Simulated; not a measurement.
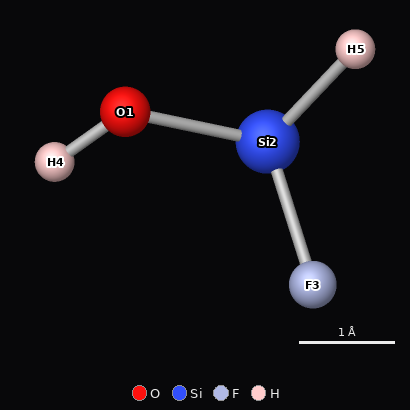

Fig. 1: The structure (ball-and-stick view, seen on its broad side; atoms are numbered from 1 in the order of the input). Bond lengths as drawn: F–Si 1.63 Å, H–O 0.96 Å, H–Si 1.50 Å and O–Si 1.66 Å.

**Single-point calculation, with input and output: SiH2OF**

System: SiH2OF, multiplicity 2.
Method: HF/def2-TZVP, UHF.

The geometry was optimised with PBE0/def2-SVP.

Input file:
```yaml
crystal:
  periodic: [false, false, false]
  atoms:
    - {symbol: O, position_ang: [0.027272, 1.166207, -0.553435]}
    - {symbol: Si, position_ang: [0.135484, -0.273363, 0.256756]}
    - {symbol: F, position_ang: [-1.342816, -0.753630, 0.747798]}
    - {symbol: H, position_ang: [-0.467553, 1.188986, -1.378475]}
    - {symbol: H, position_ang: [0.957913, 0.012999, 1.473656]}
basis:
  gaussian:
    orbitals: def2-TZVP
magnetization:
  spin_polarized: true
  initial_magnetization: 1
hamiltonian:
  xc: hf
```

Launch command:
```bash
dft run in.yaml --threads 1 --pin off --max-ram 3480MiB --events-out events.jsonl --progress --plain --runs-dir runs
```

Output:
```
Functional definition: HF
  name "HF"
  exchange = exact_x
  correlation = 0
775 factors; their error is unknown
mean field evaluation 1: about -12637.7125 eV, gradient 3.0e1 eV
mean field evaluation 2: about -12639.8618 eV, gradient 2.0e1 eV
mean field evaluation 4: about -12641.1280 eV, gradient 7.4e-1 eV
mean field evaluation 8: about -12641.1385 eV, gradient 8.3e-2 eV
mean field -12641.36354438 eV, -464.5615416322 hartree, gradient 1.6e-5 eV, S^2 0.754345; 0 other end points of the search recorded, 0 dependent functions left out
reference -12641.36354438 eV, -464.5615416322 hartree; 17, 16 occupied and 94, 95 virtual orbitals, 775 factors
Total energy: -12641.36354438 eV, -464.5615416322 hartree
```

Key numbers:

- outcome: converged
- total energy: −464.561542 hartree
- basis functions: 111
- ⟨S²⟩: 0.754
- SCF solution under orbital rotations: stable
- hardware: 1 thread of Arm Neoverse V2, 24 GiB of memory available, shared host
- wall time: 0.9 s
- peak memory: 0.17 GiB
